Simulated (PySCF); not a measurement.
# C₂H₈BBrSi: core binding energies at several levels of theory

Aim: compute the core binding energies of C₂H₈BBrSi (`C[C@@H]([SiH3])BBr`) at several levels, and see how far they spread and what each costs.

Programs: PySCF 2.14.0, with density-fitted response routines of our own. Each step states its level of theory. These are calculated values for one molecule in the gas phase, unless marked as measured. Atoms are numbered from 0 throughout.

## 1. Starting geometry

13 atoms, charge 0, multiplicity 1; geometry from: GFN2-xTB. The atoms were then displaced at random by about 0.01 Å, so the start is not that level's minimum.

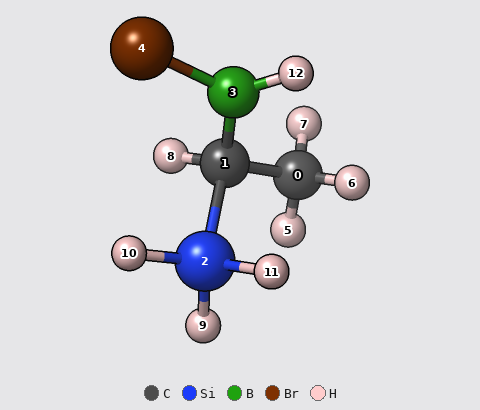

As it starts; carbon dark grey, silicon blue, boron green, bromine brown, hydrogen pink, atoms numbered.

## 2. Geometry optimisation at PBE0-D3(BJ)/def2-SVP

The job: settings as JSON, then the geometry in Å.

```
{"job": {"xc": "PBE0", "basis": "def2-SVP", "d3": "d3bj", "grid": 1, "shake": 0.01, "kind": "geom"}, "charge": 0, "multiplicity": 1}
C      0.384890    -1.534530    -0.164360
C      0.383650     0.010310    -0.320070
Si    -1.440060     0.700590    -0.208450
B      1.239520     0.789900     0.739660
Br     1.809010     2.518710     0.371660
H     -0.327560    -1.960650    -0.880500
H      0.066230    -1.796900     0.835430
H      1.370300    -1.921550    -0.351750
H      0.697300     0.265290    -1.321370
H     -2.213970    -0.100110    -1.123620
H     -1.443360     2.112370    -0.566190
H     -1.908700     0.533030     1.174730
H      1.388580     0.366650     1.804510
```

On the command line:

```
$ OMP_NUM_THREADS=1 python probes_run.py task.json out
```

One launch serves the whole session: the jobs run in the order shown.

What it wrote:

```text
step   0  E = -2968.52095643  max force = 0.033154
step   1  E = -2968.52810573  max force = 0.009511
step   2  E = -2968.52889591  max force = 0.001481
step   3  E = -2968.52897663  max force = 0.000637
step   4  E = -2968.52898737  max force = 0.001071
step   5  E = -2968.52901946  max force = 0.000679
step   6  E = -2968.52904859  max force = 0.000420
step   7  E = -2968.52906381  max force = 0.000549
step   8  E = -2968.52906779  max force = 0.000363
optimisation converged
```

It took 75 s on 1 thread of Arm Neoverse V1, shared host; peak memory 0.51 GiB.

The steps of the relaxation:

| step | energy from step 0 (eV) | largest force component (eV/Å) |
| --- | --- | --- |
| 0 | 0.0000 | 1.7048 |
| 1 | -0.1945 | 0.4891 |
| 2 | -0.2160 | 0.0762 |
| 3 | -0.2182 | 0.0328 |
| 4 | -0.2185 | 0.0551 |
| 5 | -0.2194 | 0.0349 |
| 6 | -0.2202 | 0.0216 |
| 7 | -0.2206 | 0.0282 |
| 8 | -0.2207 | 0.0187 |

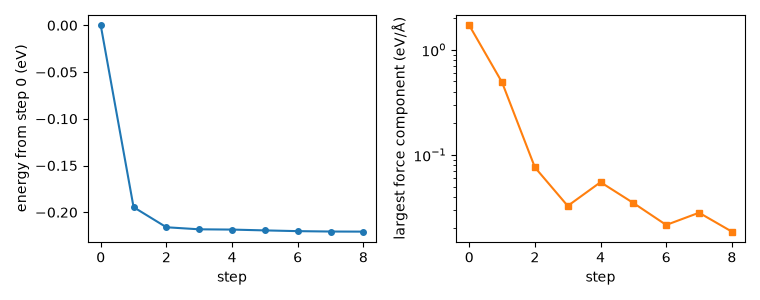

Energy and force, step by step.

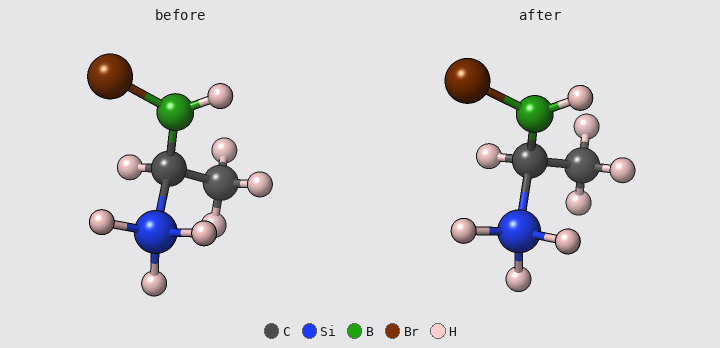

Before and after, at one scale.

Distances of close pairs at the start and the end, largest changes first:

| bond | before (Å) | after (Å) | change (Å) |
| --- | --- | --- | --- |
| B3–Br4 | 1.857 | 1.916 | +0.059 |
| Si2–H9 | 1.441 | 1.495 | +0.054 |
| B3–H12 | 1.156 | 1.207 | +0.051 |
| C1–Si2 | 1.953 | 1.913 | -0.040 |
| Si2–H10 | 1.456 | 1.491 | +0.035 |
| C1–B3 | 1.569 | 1.542 | -0.028 |
| C0–H7 | 1.075 | 1.101 | +0.026 |
| C1–H8 | 1.080 | 1.105 | +0.025 |

The final coordinates are the input of the step that follows.

| at the end point | value |
| --- | --- |
| point group (found at 0.08 Å tolerance) | C1 |
| rotational constants (GHz, main isotopes) | 4.371, 1.086, 0.914 |
| dipole moment (D) | 1.55 |

## 3. X-ray photoelectron lines: SCAN, X2C

The job: settings as JSON, then the geometry in Å.

```
{"job": {"kind": "xps"}, "charge": 0, "multiplicity": 1}
C      2.104456    -0.462801     0.888229
C      1.906995     1.041377     0.663929
Si     0.040764     1.450077     0.567610
B      2.454979     1.954540     1.778600
Br     2.925791     3.779195     1.432754
H      1.587584    -1.067446     0.126599
H      1.723219    -0.774657     1.873377
H      3.171214    -0.732839     0.853328
H      2.272958     1.365831    -0.327039
H     -0.576585     0.522161    -0.429567
H     -0.175876     2.862850     0.141447
H     -0.616125     1.227673     1.892103
H      2.559035     1.597923     2.927025
```

With the program's defaults for keys left out, this is: delta-SCF UKS SCAN, pcX-2 on the ionised atom, pcseg-1 elsewhere, spin-free X2C.

What it wrote:

```text
ground state, core basis on atom 0 (C), 158 functions
  cycle   1  E = -2994.49505027  |g| = 4.38e-01
  cycle   2  E = -2994.44700719  |g| = 5.99e-01
  cycle   3  E = -2994.54465653  |g| = 7.41e-02
  cycle   4  E = -2994.54616774  |g| = 2.84e-02
  cycle   5  E = -2994.54640436  |g| = 1.10e-02
  cycle   6  E = -2994.54643983  |g| = 2.88e-03
  cycle   7  E = -2994.54644247  |g| = 6.08e-04
  cycle   8  E = -2994.54644281  |g| = 1.55e-04
  E(ground) = -2994.72854343 Eh
hole in C 1s of atom 0
  cycle   1  E = -2983.29202171  |g| = 1.50e+00
  cycle   2  E = -2982.49430729  |g| = 1.87e+00
  cycle   3  E = -2983.79259384  |g| = 3.56e-01
  cycle   4  E = -2983.82516445  |g| = 2.20e-01
  cycle   5  E = -2983.85366236  |g| = 7.25e-02
  cycle   6  E = -2983.85659418  |g| = 1.65e-02
  cycle   7  E = -2983.85675397  |g| = 6.40e-03
  cycle   8  E = -2983.85677937  |g| = 2.68e-03
  cycle   9  E = -2983.85678447  |g| = 1.10e-03
  cycle  10  E = -2983.85678464  |g| = 3.46e-04
  E(ion) = -2984.03752290 Eh   <S^2> = 0.7691   hole on atom = 1.000   binding energy = 290.917 eV
ground state, core basis on atom 1 (C), 158 functions
  cycle   1  E = -2994.54735922  |g| = 5.89e-02
  cycle   2  E = -2994.54730790  |g| = 2.38e-02
  cycle   3  E = -2994.54735036  |g| = 2.01e-02
  cycle   4  E = -2994.54745652  |g| = 1.60e-03
  cycle   5  E = -2994.54745013  |g| = 3.92e-04
  E(ground) = -2994.73012558 Eh
hole in C 1s of atom 1
  cycle   1  E = -2983.29957168  |g| = 1.52e+00
  cycle   2  E = -2982.22421507  |g| = 2.04e+00
  cycle   3  E = -2983.78561910  |g| = 4.19e-01
  cycle   4  E = -2983.82189434  |g| = 3.06e-01
  cycle   5  E = -2983.88285904  |g| = 7.10e-02
  cycle   6  E = -2983.88548032  |g| = 8.22e-03
  cycle   7  E = -2983.88551965  |g| = 4.25e-03
  cycle   8  E = -2983.88553041  |g| = 1.55e-03
  cycle   9  E = -2983.88553308  |g| = 8.15e-04
  cycle  10  E = -2983.88553559  |g| = 2.64e-04
  E(ion) = -2984.06585876 Eh   <S^2> = 0.7686   hole on atom = 1.000   binding energy = 290.189 eV
ground state, core basis on atom 2 (Si), 169 functions
  cycle   1  E = -2994.64036666  |g| = 2.86e-01
  cycle   2  E = -2994.64041772  |g| = 3.49e-02
  cycle   3  E = -2994.64036955  |g| = 2.85e-02
  cycle   4  E = -2994.64050833  |g| = 8.65e-03
  cycle   5  E = -2994.64052922  |g| = 1.24e-03
  cycle   6  E = -2994.64052904  |g| = 1.89e-04
  E(ground) = -2994.78141623 Eh
hole in Si 1s of atom 2
  cycle   1  E = -2925.70697857  |g| = 4.35e+00
  cycle   2  E = -2925.37896523  |g| = 2.28e+00
  cycle   3  E = -2926.12573262  |g| = 9.35e-01
  cycle   4  E = -2926.72697080  |g| = 2.72e-01
  cycle   5  E = -2926.76484877  |g| = 1.06e-01
  cycle   6  E = -2926.76908794  |g| = 5.97e-02
  cycle   7  E = -2926.77104009  |g| = 1.75e-02
  cycle   8  E = -2926.77121835  |g| = 5.53e-03
  cycle   9  E = -2926.77123390  |g| = 1.60e-03
  cycle  10  E = -2926.77123588  |g| = 3.59e-04
  E(ion) = -2926.91988814 Eh   <S^2> = 0.7525   hole on atom = 1.000   binding energy = 1846.606 eV
hole in Si 2p of atom 2
  cycle   1  E = -2990.36531512  |g| = 1.23e+00
  cycle   2  E = -2990.07433392  |g| = 1.19e+00
  cycle   3  E = -2990.63388904  |g| = 2.87e-01
  cycle   4  E = -2990.68825570  |g| = 1.00e-01
  cycle   5  E = -2990.69231241  |g| = 5.90e-02
  cycle   6  E = -2990.69458273  |g| = 1.43e-02
  cycle   7  E = -2990.69469601  |g| = 5.30e-03
  cycle   8  E = -2990.69471324  |g| = 1.60e-03
  cycle   9  E = -2990.69471209  |g| = 2.83e-04
  E(ion) = -2990.84721557 Eh   <S^2> = 0.7524   hole on atom = 1.002   binding energy = 107.055 eV
  2p3/2 = 106.839 eV   2p1/2 = 107.463 eV
ground state, core basis on atom 3 (B), 158 functions
  cycle   1  E = -2994.53947785  |g| = 5.46e-02
  cycle   2  E = -2994.53913601  |g| = 4.62e-02
  cycle   3  E = -2994.53969378  |g| = 2.13e-02
  cycle   4  E = -2994.53983807  |g| = 5.57e-03
  cycle   5  E = -2994.53984641  |g| = 1.03e-03
  cycle   6  E = -2994.53984698  |g| = 2.13e-04
  E(ground) = -2994.72403192 Eh
hole in B 1s of atom 3
  cycle   1  E = -2986.88533211  |g| = 1.17e+00
  cycle   2  E = -2984.40680642  |g| = 2.16e+00
  cycle   3  E = -2987.16624709  |g| = 4.49e-01
  cycle   4  E = -2987.29174593  |g| = 1.98e-01
  cycle   5  E = -2987.31574720  |g| = 4.69e-02
  cycle   6  E = -2987.31674880  |g| = 3.39e-02
  cycle   7  E = -2987.31758605  |g| = 1.92e-02
  cycle   8  E = -2987.31789451  |g| = 8.08e-03
  cycle   9  E = -2987.31799575  |g| = 6.29e-03
  cycle  10  E = -2987.31806657  |g| = 2.85e-03
  cycle  11  E = -2987.31808866  |g| = 1.29e-03
  cycle  12  E = -2987.31808730  |g| = 3.91e-04
  E(ion) = -2987.49930030 Eh   <S^2> = 0.8606   hole on atom = 1.000   binding energy = 196.595 eV
```

Run time: 41 s. Hardware: 1 thread of Arm Neoverse V1, shared host; peak memory 0.59 GiB.

The holes in one table. −ε is the ground-state orbital energy:

| hole | stands for | environment | ΔSCF (eV; 2p as the shell's mean) | −ε (eV) | ⟨S²⟩ |
| --- | --- | --- | --- | --- | --- |
| C1s on C0 | C0 | methyl carbon | 290.92 | 273.9 | 0.769 |
| C1s on C1 | C1 | sp3 CH bonded to B and Si | 290.19 | 273.7 | 0.769 |
| Si1s on Si2 | Si2 | silicon bonded to C, 3 H | 1846.61 | 1793.6 | 0.753 |
| Si2p on Si2 | Si2 | silicon bonded to C, 3 H | 107.05 | 96.4 | 0.752 |
| B1s on B3 | B3 | boron bonded to C, Br, H | 196.59 (doubtful) | 181.4 | 0.861 |

Doubtful: the ion did not converge, its hole moved, or its ⟨S²⟩ is well above 0.75.

With the spin-orbit splitting: Si2 2p3/2 106.84, 2p1/2 107.46 eV. The table gives each 2p level as the mean over the whole 2p shell (two parts 2p3/2, one part 2p1/2), which differs a little from the single hole in the log.

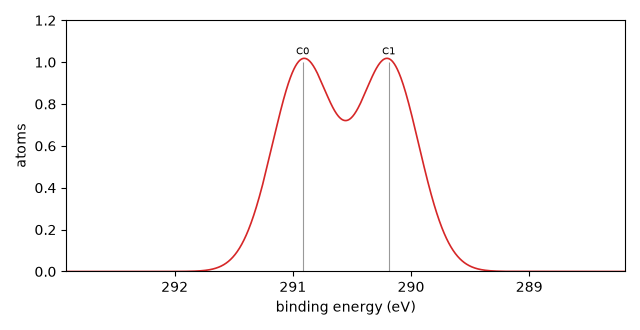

The C1s photoelectron lines, weighted by the number of atoms. Lines are broadened to a width of 0.60 eV (Gaussian).

## 4. Core holes by ΔSCF: B3LYP, X2C

Settings changed since step 3:

```diff
@@ -1,2 +1,2 @@
-{"job": {"kind": "xps"}, "charge": 0, "multiplicity": 1}
+{"job": {"kind": "xps", "xc": "B3LYP"}, "charge": 0, "multiplicity": 1}
 C      2.104456    -0.462801     0.888229
```

With the program's defaults for keys left out, this is: delta-SCF UKS B3LYP, pcX-2 on the ionised atom, pcseg-1 elsewhere, spin-free X2C.

What it wrote:

```text
ground state, core basis on atom 0 (C), 158 functions
  cycle   1  E = -2994.65278036  |g| = 3.72e-01
  cycle   2  E = -2994.63794895  |g| = 4.44e-01
  cycle   3  E = -2994.68966454  |g| = 4.92e-02
  cycle   4  E = -2994.69025923  |g| = 1.86e-02
  cycle   5  E = -2994.69035684  |g| = 5.79e-03
  cycle   6  E = -2994.69036219  |g| = 1.55e-03
  cycle   7  E = -2994.69036496  |g| = 1.80e-04
  E(ground) = -2994.69456212 Eh
hole in C 1s of atom 0
  cycle   1  E = -2983.43958065  |g| = 1.51e+00
  cycle   2  E = -2982.90048402  |g| = 1.74e+00
  cycle   3  E = -2983.96336257  |g| = 2.71e-01
  cycle   4  E = -2983.99064299  |g| = 9.69e-02
  cycle   5  E = -2983.99552213  |g| = 3.68e-02
  cycle   6  E = -2983.99632241  |g| = 5.91e-03
  cycle   7  E = -2983.99634670  |g| = 1.70e-03
  cycle   8  E = -2983.99634922  |g| = 8.63e-04
  cycle   9  E = -2983.99634959  |g| = 4.09e-04
  E(ion) = -2984.00053683 Eh   <S^2> = 0.7601   hole on atom = 1.000   binding energy = 290.999 eV
ground state, core basis on atom 1 (C), 158 functions
  cycle   1  E = -2994.69085213  |g| = 4.18e-02
  cycle   2  E = -2994.69081869  |g| = 1.67e-02
  cycle   3  E = -2994.69082021  |g| = 1.66e-02
  cycle   4  E = -2994.69088939  |g| = 1.18e-03
  cycle   5  E = -2994.69089073  |g| = 2.19e-04
  E(ground) = -2994.69520244 Eh
hole in C 1s of atom 1
  cycle   1  E = -2983.44979670  |g| = 1.53e+00
  cycle   2  E = -2982.64182585  |g| = 1.92e+00
  cycle   3  E = -2983.97149079  |g| = 3.27e-01
  cycle   4  E = -2984.00412769  |g| = 1.89e-01
  cycle   5  E = -2984.02657246  |g| = 4.10e-02
  cycle   6  E = -2984.02749451  |g| = 4.34e-03
  cycle   7  E = -2984.02750712  |g| = 1.90e-03
  cycle   8  E = -2984.02750853  |g| = 7.33e-04
  cycle   9  E = -2984.02750978  |g| = 3.24e-04
  E(ion) = -2984.03178714 Eh   <S^2> = 0.7599   hole on atom = 1.000   binding energy = 290.166 eV
ground state, core basis on atom 2 (Si), 169 functions
  cycle   1  E = -2994.75672353  |g| = 1.64e-01
  cycle   2  E = -2994.75680371  |g| = 3.66e-02
  cycle   3  E = -2994.75684205  |g| = 2.29e-02
  cycle   4  E = -2994.75692519  |g| = 6.62e-03
  cycle   5  E = -2994.75693704  |g| = 7.94e-04
  cycle   6  E = -2994.75693934  |g| = 1.10e-04
  E(ground) = -2994.76150127 Eh
hole in Si 1s of atom 2
  cycle   1  E = -2925.86205667  |g| = 4.39e+00
  cycle   2  E = -2926.15350862  |g| = 2.02e+00
  cycle   3  E = -2926.74530695  |g| = 5.93e-01
  cycle   4  E = -2926.92051833  |g| = 2.01e-01
  cycle   5  E = -2926.94444905  |g| = 4.30e-02
  cycle   6  E = -2926.94536876  |g| = 1.32e-02
  cycle   7  E = -2926.94546656  |g| = 2.84e-03
  cycle   8  E = -2926.94547124  |g| = 9.10e-04
  cycle   9  E = -2926.94547048  |g| = 3.30e-04
  E(ion) = -2926.94994352 Eh   <S^2> = 0.7519   hole on atom = 1.000   binding energy = 1845.246 eV
hole in Si 2p of atom 2
  cycle   1  E = -2990.49038407  |g| = 1.23e+00
  cycle   2  E = -2990.47504683  |g| = 1.00e+00
  cycle   3  E = -2990.80590923  |g| = 1.66e-01
  cycle   4  E = -2990.82164190  |g| = 6.25e-02
  cycle   5  E = -2990.82365332  |g| = 2.19e-02
  cycle   6  E = -2990.82393352  |g| = 3.47e-03
  cycle   7  E = -2990.82394134  |g| = 1.45e-03
  cycle   8  E = -2990.82394307  |g| = 6.02e-04
  cycle   9  E = -2990.82394207  |g| = 1.21e-04
  E(ion) = -2990.82842506 Eh   <S^2> = 0.7527   hole on atom = 1.002   binding energy = 107.024 eV
  2p3/2 = 106.809 eV   2p1/2 = 107.428 eV
ground state, core basis on atom 3 (B), 158 functions
  cycle   1  E = -2994.68539220  |g| = 3.60e-02
  cycle   2  E = -2994.68538990  |g| = 1.90e-02
  cycle   3  E = -2994.68546929  |g| = 1.15e-02
  cycle   4  E = -2994.68551042  |g| = 2.67e-03
  cycle   5  E = -2994.68551099  |g| = 3.62e-04
  E(ground) = -2994.68975889 Eh
hole in B 1s of atom 3
  cycle   1  E = -2987.01571868  |g| = 1.17e+00
  cycle   2  E = -2984.68604972  |g| = 2.11e+00
  cycle   3  E = -2987.31307499  |g| = 4.32e-01
  cycle   4  E = -2987.43936370  |g| = 1.37e-01
  cycle   5  E = -2987.44926358  |g| = 4.74e-02
  cycle   6  E = -2987.45057272  |g| = 2.46e-02
  cycle   7  E = -2987.45096689  |g| = 7.58e-03
  cycle   8  E = -2987.45101477  |g| = 2.64e-03
  cycle   9  E = -2987.45103125  |g| = 1.47e-03
  cycle  10  E = -2987.45103809  |g| = 6.84e-04
  cycle  11  E = -2987.45103945  |g| = 1.51e-04
  E(ion) = -2987.45526885 Eh   <S^2> = 0.7800   hole on atom = 1.000   binding energy = 196.861 eV
```

Run time: 56 s. Hardware: 1 thread of Arm Neoverse V1, shared host; peak memory 0.68 GiB.

Binding energies by hole, beside the orbital energy of the ground state; the difference holds orbital relaxation and, for a density functional, its self-interaction error:

| hole | stands for | environment | ΔSCF (eV; 2p as the shell's mean) | −ε (eV) | ⟨S²⟩ |
| --- | --- | --- | --- | --- | --- |
| C1s on C0 | C0 | methyl carbon | 291.00 | 277.2 | 0.760 |
| C1s on C1 | C1 | sp3 CH bonded to B and Si | 290.17 | 277.0 | 0.760 |
| Si1s on Si2 | Si2 | silicon bonded to C, 3 H | 1845.25 | 1803.1 | 0.752 |
| Si2p on Si2 | Si2 | silicon bonded to C, 3 H | 107.02 | 99.0 | 0.753 |
| B1s on B3 | B3 | boron bonded to C, Br, H | 196.86 | 185.0 | 0.780 |

With the spin-orbit splitting: Si2 2p3/2 106.81, 2p1/2 107.43 eV. The table gives each 2p level as the mean over the whole 2p shell (two parts 2p3/2, one part 2p1/2), which differs a little from the single hole in the log.

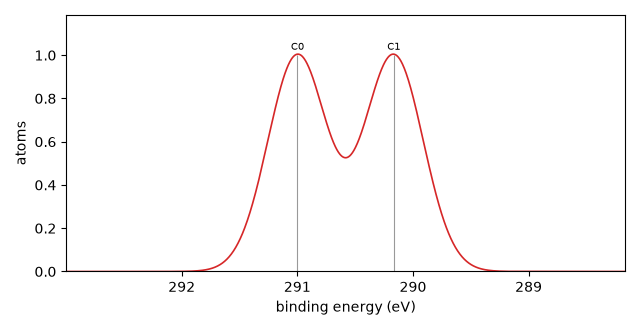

The C1s photoelectron lines, weighted by the number of atoms. Lines are broadened to a width of 0.60 eV (Gaussian).

## 5. X-ray photoelectron lines: PBE0, X2C

Settings changed since step 4:

```diff
@@ -1,2 +1,2 @@
-{"job": {"kind": "xps", "xc": "B3LYP"}, "charge": 0, "multiplicity": 1}
+{"job": {"kind": "xps", "xc": "PBE0"}, "charge": 0, "multiplicity": 1}
 C      2.104456    -0.462801     0.888229
```

With the program's defaults for keys left out, this is: delta-SCF UKS PBE0, pcX-2 on the ionised atom, pcseg-1 elsewhere, spin-free X2C.

What it wrote:

```text
ground state, core basis on atom 0 (C), 158 functions
  cycle   1  E = -2994.03787691  |g| = 3.17e-01
  cycle   2  E = -2994.03457297  |g| = 3.43e-01
  cycle   3  E = -2994.06537125  |g| = 3.88e-02
  cycle   4  E = -2994.06573899  |g| = 1.44e-02
  cycle   5  E = -2994.06579535  |g| = 4.05e-03
  cycle   6  E = -2994.06580054  |g| = 1.15e-03
  cycle   7  E = -2994.06580055  |g| = 1.57e-04
  E(ground) = -2994.06923616 Eh
hole in C 1s of atom 0
  cycle   1  E = -2982.83550448  |g| = 1.51e+00
  cycle   2  E = -2982.45384752  |g| = 1.60e+00
  cycle   3  E = -2983.36292407  |g| = 2.54e-01
  cycle   4  E = -2983.38861247  |g| = 6.92e-02
  cycle   5  E = -2983.39095532  |g| = 2.92e-02
  cycle   6  E = -2983.39145707  |g| = 5.03e-03
  cycle   7  E = -2983.39147702  |g| = 1.71e-03
  cycle   8  E = -2983.39148154  |g| = 7.55e-04
  cycle   9  E = -2983.39148185  |g| = 3.85e-04
  E(ion) = -2983.39491092 Eh   <S^2> = 0.7633   hole on atom = 1.000   binding energy = 290.463 eV
ground state, core basis on atom 1 (C), 158 functions
  cycle   1  E = -2994.06705705  |g| = 5.82e-02
  cycle   2  E = -2994.06704271  |g| = 1.50e-02
  cycle   3  E = -2994.06702842  |g| = 1.65e-02
  cycle   4  E = -2994.06709740  |g| = 1.22e-03
  cycle   5  E = -2994.06709873  |g| = 1.57e-04
  E(ground) = -2994.07064573 Eh
hole in C 1s of atom 1
  cycle   1  E = -2982.84178959  |g| = 1.53e+00
  cycle   2  E = -2982.20422900  |g| = 1.79e+00
  cycle   3  E = -2983.36976823  |g| = 3.09e-01
  cycle   4  E = -2983.40452747  |g| = 1.49e-01
  cycle   5  E = -2983.41834532  |g| = 3.53e-02
  cycle   6  E = -2983.41904546  |g| = 3.62e-03
  cycle   7  E = -2983.41905425  |g| = 1.67e-03
  cycle   8  E = -2983.41905668  |g| = 7.25e-04
  cycle   9  E = -2983.41905800  |g| = 3.21e-04
  E(ion) = -2983.42257257 Eh   <S^2> = 0.7633   hole on atom = 1.000   binding energy = 289.749 eV
ground state, core basis on atom 2 (Si), 169 functions
  cycle   1  E = -2994.13171378  |g| = 2.08e-01
  cycle   2  E = -2994.13174737  |g| = 2.93e-02
  cycle   3  E = -2994.13172005  |g| = 2.61e-02
  cycle   4  E = -2994.13186392  |g| = 5.33e-03
  cycle   5  E = -2994.13187534  |g| = 5.55e-04
  cycle   6  E = -2994.13187388  |g| = 9.92e-05
  E(ground) = -2994.13559620 Eh
hole in Si 1s of atom 2
  cycle   1  E = -2925.26800223  |g| = 4.38e+00
  cycle   2  E = -2925.70496726  |g| = 1.88e+00
  cycle   3  E = -2926.21229980  |g| = 5.04e-01
  cycle   4  E = -2926.33437160  |g| = 1.66e-01
  cycle   5  E = -2926.35062243  |g| = 3.33e-02
  cycle   6  E = -2926.35116286  |g| = 9.66e-03
  cycle   7  E = -2926.35121443  |g| = 2.39e-03
  cycle   8  E = -2926.35121502  |g| = 8.42e-04
  cycle   9  E = -2926.35121602  |g| = 2.46e-04
  E(ion) = -2926.35486297 Eh   <S^2> = 0.7520   hole on atom = 1.000   binding energy = 1844.408 eV
hole in Si 2p of atom 2
  cycle   1  E = -2989.87815615  |g| = 1.22e+00
  cycle   2  E = -2989.92566856  |g| = 9.15e-01
  cycle   3  E = -2990.19759673  |g| = 1.44e-01
  cycle   4  E = -2990.20931488  |g| = 5.17e-02
  cycle   5  E = -2990.21069821  |g| = 1.66e-02
  cycle   6  E = -2990.21085547  |g| = 2.27e-03
  cycle   7  E = -2990.21085876  |g| = 6.70e-04
  cycle   8  E = -2990.21085936  |g| = 3.83e-04
  E(ion) = -2990.21451382 Eh   <S^2> = 0.7533   hole on atom = 1.002   binding energy = 106.698 eV
  2p3/2 = 106.483 eV   2p1/2 = 107.099 eV
ground state, core basis on atom 3 (B), 158 functions
  cycle   1  E = -2994.06121906  |g| = 4.63e-02
  cycle   2  E = -2994.06121980  |g| = 1.54e-02
  cycle   3  E = -2994.06123563  |g| = 1.38e-02
  cycle   4  E = -2994.06129411  |g| = 1.78e-03
  cycle   5  E = -2994.06129669  |g| = 2.57e-04
  E(ground) = -2994.06472456 Eh
hole in B 1s of atom 3
  cycle   1  E = -2986.41421428  |g| = 1.17e+00
  cycle   2  E = -2984.84318387  |g| = 1.91e+00
  cycle   3  E = -2986.73796583  |g| = 3.97e-01
  cycle   4  E = -2986.83363744  |g| = 1.49e-01
  cycle   5  E = -2986.84581451  |g| = 4.60e-02
  cycle   6  E = -2986.84729617  |g| = 1.97e-02
  cycle   7  E = -2986.84758621  |g| = 9.05e-03
  cycle   8  E = -2986.84769461  |g| = 4.03e-03
  cycle   9  E = -2986.84775731  |g| = 2.16e-03
  cycle  10  E = -2986.84778092  |g| = 7.04e-04
  cycle  11  E = -2986.84778239  |g| = 2.26e-04
  E(ion) = -2986.85119508 Eh   <S^2> = 0.8013   hole on atom = 1.000   binding energy = 196.290 eV
```

It took 54 s on 1 thread of Arm Neoverse V1, shared host; peak memory 0.85 GiB.

Binding energies by hole, beside the orbital energy of the ground state; the difference holds orbital relaxation and, for a density functional, its self-interaction error:

| hole | stands for | environment | ΔSCF (eV; 2p as the shell's mean) | −ε (eV) | ⟨S²⟩ |
| --- | --- | --- | --- | --- | --- |
| C1s on C0 | C0 | methyl carbon | 290.46 | 278.6 | 0.763 |
| C1s on C1 | C1 | sp3 CH bonded to B and Si | 289.75 | 278.5 | 0.763 |
| Si1s on Si2 | Si2 | silicon bonded to C, 3 H | 1844.41 | 1806.8 | 0.752 |
| Si2p on Si2 | Si2 | silicon bonded to C, 3 H | 106.69 | 99.8 | 0.753 |
| B1s on B3 | B3 | boron bonded to C, Br, H | 196.29 | 186.0 | 0.801 |

With the spin-orbit splitting: Si2 2p3/2 106.48, 2p1/2 107.10 eV. The table gives each 2p level as the mean over the whole 2p shell (two parts 2p3/2, one part 2p1/2), which differs a little from the single hole in the log.

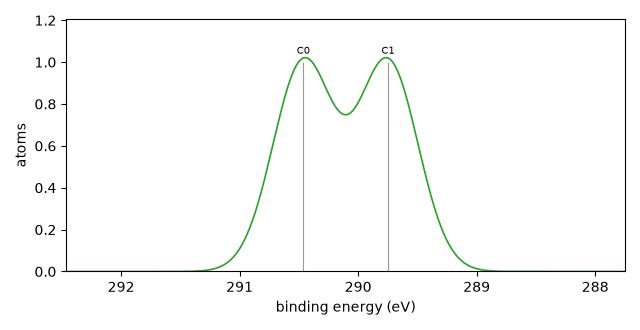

The C1s photoelectron lines, weighted by the number of atoms. Lines are broadened to a width of 0.60 eV (Gaussian).

(Part 1 of 3 ends here.)
